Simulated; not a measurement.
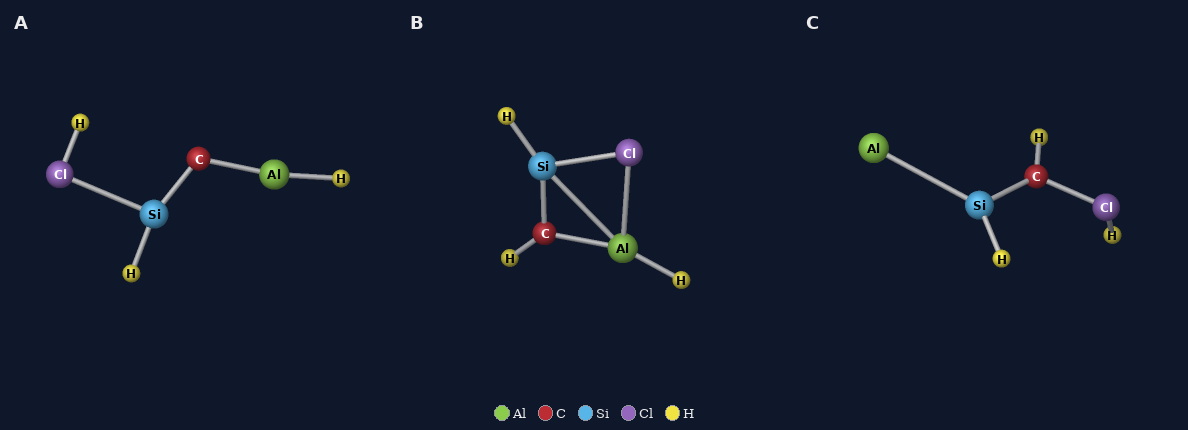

3 stationary structures of one formula. State: charge +1, singlet. Geometries: PBE0-D4/def2-TZVP. Electronic energies: RHF-CCSD(T) (frozen core)/def2-TZVPP, without zero-point energy. No frequency run is at hand to confirm each as a minimum. Each is one conformer, not always the lowest.

Which structure is the most stable?

B is lowest (Cs); A lies 3.328 eV above it (Cs), C lies 3.601 eV above it (C1).

Time and hardware: 3 timed runs behind this (CCSD(T)/def2-TZVPP; inputs of 7 atoms) took 49 to 61 s of wall time each, on 2 threads of Arm Neoverse V1. The hosts were shared, so the times are rough. The program was a development build.
